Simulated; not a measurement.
**CHBF$_{2}$Ge (SMILES FB(F)[CH]=[Ge]): density, localisation and related maps**

Input file:

```
crystal:
  periodic: [false, false, false]
  atoms:
    - {symbol: C, position_ang: [0.631395, -2.024219, 0.175798]}
    - {symbol: B, position_ang: [0.147419, -0.779858, 0.913738]}
    - {symbol: F, position_ang: [-1.147941, -0.408613, 0.830948]}
    - {symbol: F, position_ang: [0.913051, 0.006859, 1.662346]}
    - {symbol: Ge, position_ang: [-0.676387, -2.860407, -0.750153]}
    - {symbol: H, position_ang: [1.683362, -2.325778, 0.243102]}
basis:
  gaussian:
    orbitals: def2-TZVPD
hamiltonian:
  xc: {name: PBE0}
output: {forces: true, orbitals: {seedname: orbitals}}
```

Run with:

```sh
dft run input.yaml --threads 1 --pin off --max-ram 2610MiB --events-out events.jsonl --progress --plain --runs-dir runs
```

Geometry: B3LYP-D3(BJ)/def2-SVP.

Level of theory: isolated molecule in a Gaussian basis; Kohn-Sham density functional theory, functional PBE0.

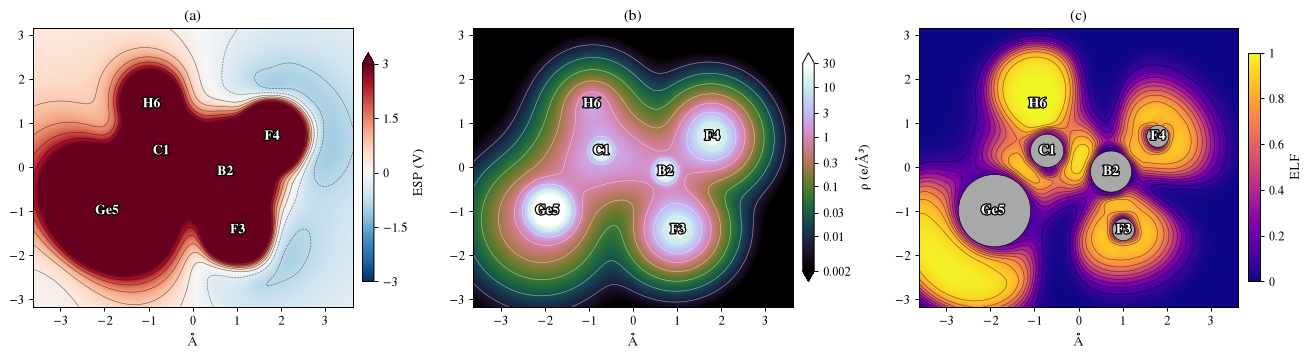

Figure 1. (a) molecular electrostatic potential; (b) electron density; (c) ELF on the molecular plane. Grey discs cover the atomic cores in the ELF map.

Q: What do the fields say about this system?

A: The plane passes through C, B, F, Ge and H nuclei. B–F (1.33 Å): the density is about 2.2 e/Å³ at the midpoint; the ELF peaks at about 0.85 between the atoms, as expected for a polar covalent bond. C–B (1.53 Å): the density is about 1.5 e/Å³ at the midpoint; the ELF peaks at about 0.95 between the atoms, as expected for a covalent bond. C–Ge (1.81 Å): ρ at the midpoint is about 1.1 e/Å³; the ELF peaks at about 0.85 in the valence shell of C, 0.7 Å from its nucleus, and is about 0.55 at the midpoint. C–H (1.10 Å): the density is about 1.9 e/Å³ at the midpoint; the ELF climbs to about 1 towards the hydrogen, as it does in any bond to H; an ordinary covalent bond to hydrogen. The ELF also peaks beside F3 and F4, away from the bonds: lone-pair regions. In this plane, outside the dense part of the molecule, the potential is most negative (−1.1 V) near F4.

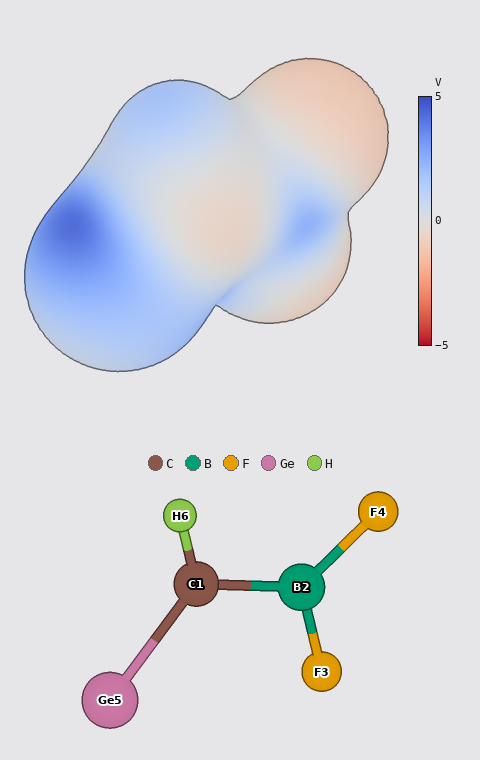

Figure 2. The molecular electrostatic potential painted on the density surface at 0.004 e/bohr³, seen at a tilt; red is negative and blue positive. The bare structure is drawn below in the same view.

Q: Describe the electrostatic potential map.

A: The most negative region (about −1.0 V) lies over F4, the most positive (about +4.0 V) over Ge5.

Q: How polar is the molecule by this calculation?

A: Its dipole moment is 3.11 D.

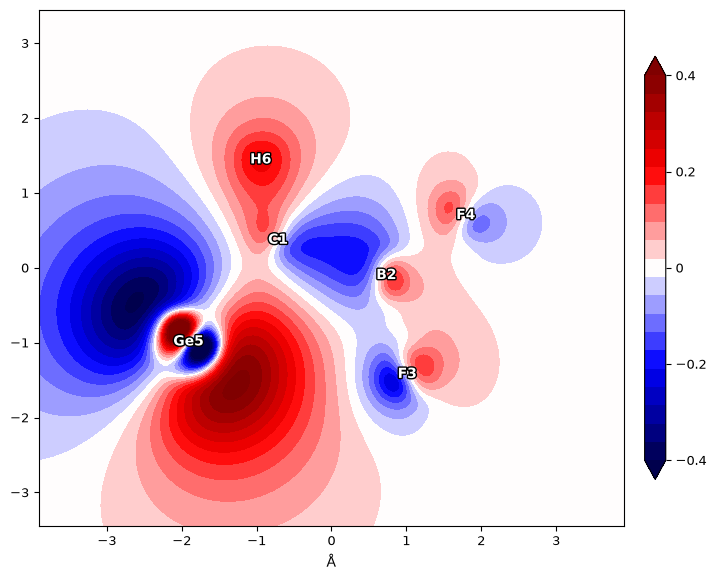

Figure 3. The LUMO on the molecular plane (values in Å⁻³ᐟ²; the overall sign is arbitrary).

Q: Describe this orbital and give its energy.

A: It lies mainly on Ge5 (about 85 %) and C1 (about 5 %); it is symmetric in the molecular plane (an in-plane orbital: σ, lone-pair or in-plane π type). Its energy is −2.97 eV.

Timing: the run behind this (6 atoms in its input) needed 15 s of wall time on one thread of Arm Neoverse V1. The host was shared with other jobs. The program was a development build.
